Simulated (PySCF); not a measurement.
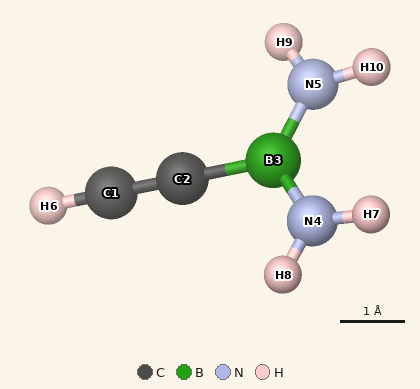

Figure 1. The input geometry (ball-and-stick view, seen at a tilt; atoms are numbered from 1 in the order of the input). Bond lengths as drawn: B–C 1.55 Å, B–N 1.41 Å, C–C 1.22 Å, C–H 1.08 Å and H–N 1.01 Å.

**NMR shielding calculation of C$_{2}$H$_{5}$BN$_{2}$**

The run: NMR shielding calculation of C$_{2}$H$_{5}$BN$_{2}$. Method and program: GIAO PBE0/6-31G NMR shielding, non-relativistic, gas phase (PySCF 2.14.0).

The geometry comes from this level: PBE0-D3(BJ)/def2-SVP. Figures and captions count atoms from 1; the log counts them from 0 in places.

## The input
```
{"job": {"kind": "nmr", "xc": "PBE0", "basis": "6-31G", "pop": true}, "charge": 0, "multiplicity": 1}
C      2.352153     0.252324     0.680031
C      1.190405     0.124599     0.341192
B     -0.292385    -0.035530    -0.090381
N     -1.067616     1.131039    -0.276499
N     -0.803233    -1.339631    -0.279635
H      3.378059     0.367073     0.980144
H     -2.039405     1.127114    -0.551079
H     -0.682788     2.052272    -0.132952
H     -0.231689    -2.158563    -0.137956
H     -1.753869    -1.540320    -0.554969
```

The first line tells a small driver script what to run in PySCF; the rest is the geometry in Å.

Run on 1 CPU thread, shared host.

Command:
```bash
OMP_NUM_THREADS=1 python <driver script> task.json out
```

## What the program printed
```
coarse grid: 8488 points
cycle   1  E = -213.2730301911  dE =  5.692e-01  |g| = 5.069e-01  |ddm| = 3.149e+00
cycle   2  E = -213.2504201521  dE =  2.261e-02  |g| = 6.024e-01  |ddm| = 9.425e-01
cycle   3  E = -213.3302400836  dE = -7.982e-02  |g| = 1.624e-01  |ddm| = 5.838e-01
cycle   4  E = -213.3368292412  dE = -6.589e-03  |g| = 4.204e-02  |ddm| = 1.629e-01
cycle   5  E = -213.3372406318  dE = -4.114e-04  |g| = 1.069e-02  |ddm| = 4.843e-02
cycle   6  E = -213.3372731173  dE = -3.249e-05  |g| = 8.567e-04  |ddm| = 1.116e-02
cycle   7  E = -213.3372733125  dE = -1.952e-07  |g| = 2.812e-04  |ddm| = 1.229e-03
final grid: 82472 points
cycle   8  E = -213.2951076644  dE = -1.280e-05  |g| = 7.510e-03  |ddm| = 1.651e-02
cycle   9  E = -213.2951032980  dE =  4.366e-06  |g| = 8.977e-03  |ddm| = 1.193e-02
cycle  10  E = -213.2951206270  dE = -1.733e-05  |g| = 8.590e-04  |ddm| = 6.193e-03
cycle  11  E = -213.2951208084  dE = -1.814e-07  |g| = 3.524e-04  |ddm| = 9.828e-04
cycle  12  E = -213.2951208395  dE = -3.108e-08  |g| = 8.407e-05  |ddm| = 3.852e-04
cycle  13  E = -213.2951208413  dE = -1.789e-09  |g| = 1.180e-05  |ddm| = 7.938e-05
cycle  14  E = -213.2951208413  dE = -4.343e-11  |g| = 9.940e-07  |ddm| = 1.597e-05
```

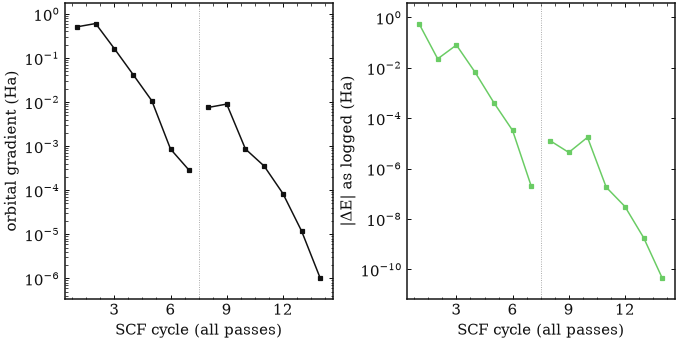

Figure 2. Convergence of the self-consistent field: orbital gradient and size of the energy change against the SCF cycle. The dotted line marks the change from a coarse to the final integration grid. The first 7 cycles use a coarse grid, the final grid takes over at cycle 8, and the field converges after 14 cycles in all.

```
converged SCF energy = -213.2951208413

GIAO shielding tensors (ppm)
atom      isotropic    diamagn.    paramagn.     s11        s22        s33       span
  0 C      114.150     278.184    -164.033     47.273     48.181    246.997    199.724
  1 C      113.336     258.328    -144.992     20.575     26.281    293.152    272.577
  2 B       99.295     196.532     -97.237     72.620     99.471    125.795     53.175
  3 N      206.358     321.143    -114.784    150.821    223.587    244.668     93.848
  4 N      206.502     321.138    -114.637    151.015    223.695    244.795     93.780
  5 H       30.300      30.139       0.162     25.936     26.209     38.755     12.819
  6 H       31.058      30.634       0.424     25.210     27.999     39.965     14.755
  7 H       30.512      30.656      -0.144     24.568     28.090     38.878     14.310
  8 H       30.517      30.634      -0.118     24.572     28.085     38.892     14.320
  9 H       31.059      30.625       0.434     25.214     28.003     39.960     14.746
```

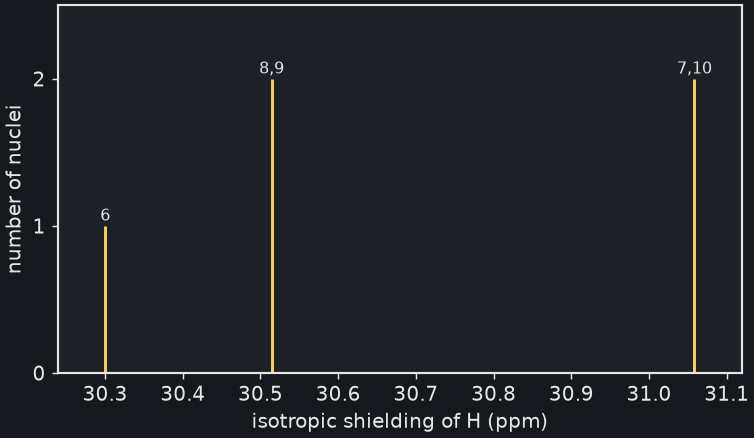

Figure 3. Isotropic shieldings of the hydrogen nuclei in this fixed geometry, labelled by atom number; shielding grows to the right, so chemical shift grows to the left. The least shielded is H6 (30.3 ppm), the most shielded H10 (31.1 ppm).

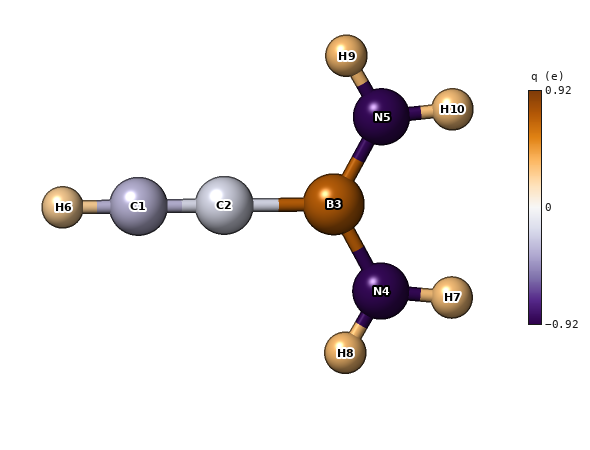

Figure 4. Mulliken charges, as the colour of each atom (ball-and-stick view, seen at a tilt; atoms are numbered from 1 in the order of the input). By element: C −0.33 to −0.17, B +0.70, N −0.87 and H +0.25 to +0.33 e.

## Key numbers

| quantity | value |
| --- | --- |
| outcome | converged |
| total energy | −213.295121 hartree |
| HOMO | −6.61 eV |
| LUMO | 0.84 eV |
| dipole moment | 1.56 D |
| isotropic shielding, C | 113.3 to 114.2 ppm |
| isotropic shielding, B | 99.3 ppm |
| isotropic shielding, N | 206.4 to 206.5 ppm |
| isotropic shielding, H | 30.3 to 31.1 ppm |
| wall time | 4.8 s |
| peak memory | 0.47 GiB |

Hardware used: one thread of AMD EPYC 7R43. The machine was shared with other jobs.
